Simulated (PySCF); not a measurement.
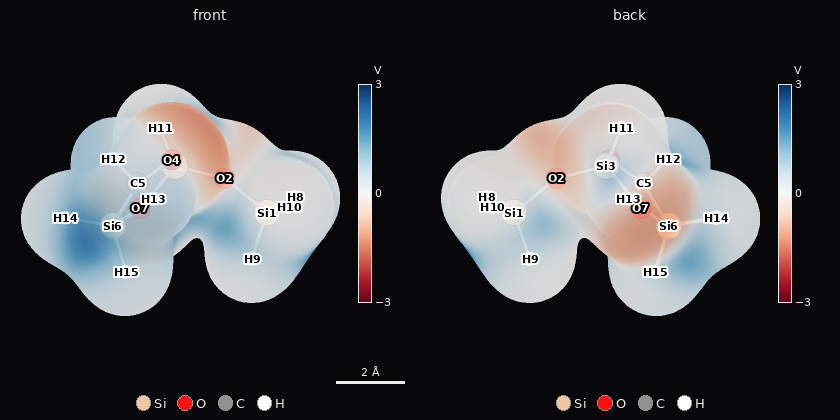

Figure 1: CH8O3Si3. The electrostatic potential painted on the density surface at 0.002 e/bohr³, seen from the front and from behind; red is negative and blue positive.

Geometry: GFN2-xTB.

Theory: PySCF, PBE0/pcSseg-1, SCF density, gas phase, non-relativistic.

Input

```
{"job": {"kind": "nmr", "xc": "PBE0", "basis": "pcSseg-1"}, "charge": 0, "multiplicity": 1}
Si     2.853145    -0.108299     0.386371
O      1.642703     0.915227     0.020062
Si     0.067105     1.124231    -0.187366
O     -0.792927     0.751538     1.134145
C     -1.901388    -0.122850     0.979795
Si    -1.784802    -0.854516    -0.796521
O     -0.537556     0.060704    -1.287741
H      4.029112     0.681525     0.031231
H      2.733951    -1.330739    -0.409974
H      2.785349    -0.417696     1.815065
H     -0.130109     2.469829    -0.673731
H     -2.812433     0.461686     1.140431
H     -1.845009    -0.864372     1.780053
H     -2.942367    -0.506501    -1.609665
H     -1.369188    -2.251777    -0.808174
```

Launched as:

```sh
OMP_NUM_THREADS=1 python probes_run.py task.json out
```

Describe the electrostatic potential map.

Answer. The most negative region (about −1.4 V, or −32 kcal/mol for a unit charge) lies over O4, the most positive (about +2.0 V, or +46 kcal/mol for a unit charge) over Si6. O4 is a likely acceptor of a hydrogen bond.

How polar is the molecule by this calculation?

Answer. Its dipole moment is 1.89 D.

Run time: the PBE0/pcSseg-1 NMR shielding run behind this (15 atoms in its input) needed 60 s on one thread of Arm Neoverse N1, with a peak memory of 0.82 GiB. The host was shared with other jobs, which can slow a run.
